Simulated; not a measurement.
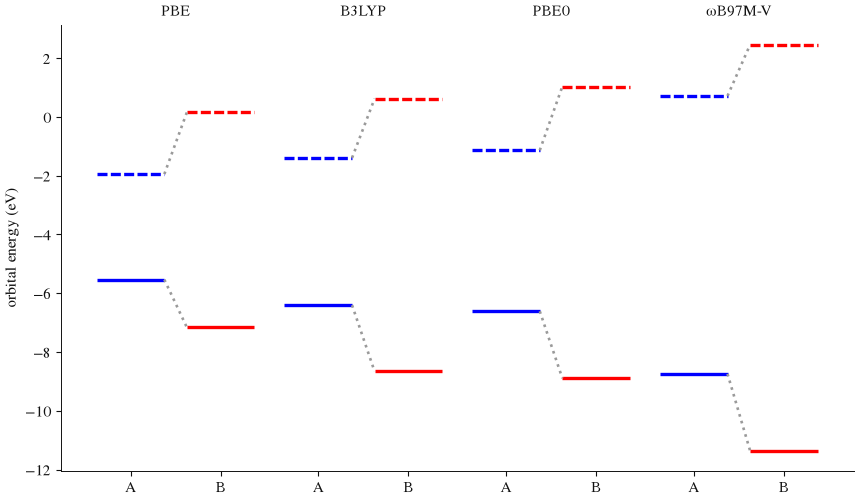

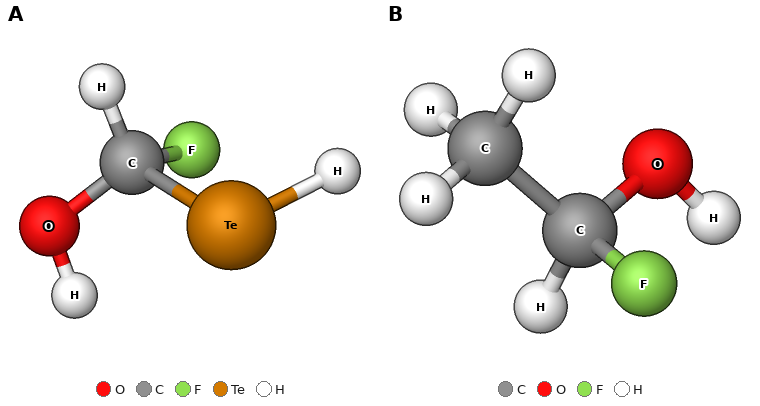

One change: A, CH₃FOTe (SMILES O[C@H](F)[TeH]), becomes B, C₂H₅FO (SMILES C[C@@H](O)F). TeH on C is replaced by CH₃. HOMO (solid) and LUMO (dashed) computed in def2-TZVPP at PBE0-D4/def2-TZVP geometries, both minima by their frequencies, gas phase. Empty levels above zero depend strongly on the basis.

What does the change do to HOMO and LUMO?

PBE: the HOMO falls by 1.63 eV, the LUMO rises by 2.10 eV, and the separation goes from 3.59 to 7.32 eV. B3LYP: the HOMO falls by 2.26 eV, the LUMO rises by 2.01 eV, and the separation goes from 5.01 to 9.29 eV. PBE0: the HOMO falls by 2.28 eV, the LUMO rises by 2.17 eV, and the separation goes from 5.48 to 9.93 eV. ωB97M-V: the HOMO falls by 2.61 eV, the LUMO rises by 1.74 eV, and the separation goes from 9.46 to 13.81 eV.

Do the functionals agree on the effect?

They agree on the direction for both levels; the HOMO shift lies between −2.61 and −1.63 eV and the LUMO shift between 1.74 and 2.17 eV, while the separations themselves differ by up to 6.5 eV between functionals.

Note: core potentials past krypton; spin-orbit coupling is left out, and with Te it can shift these values.
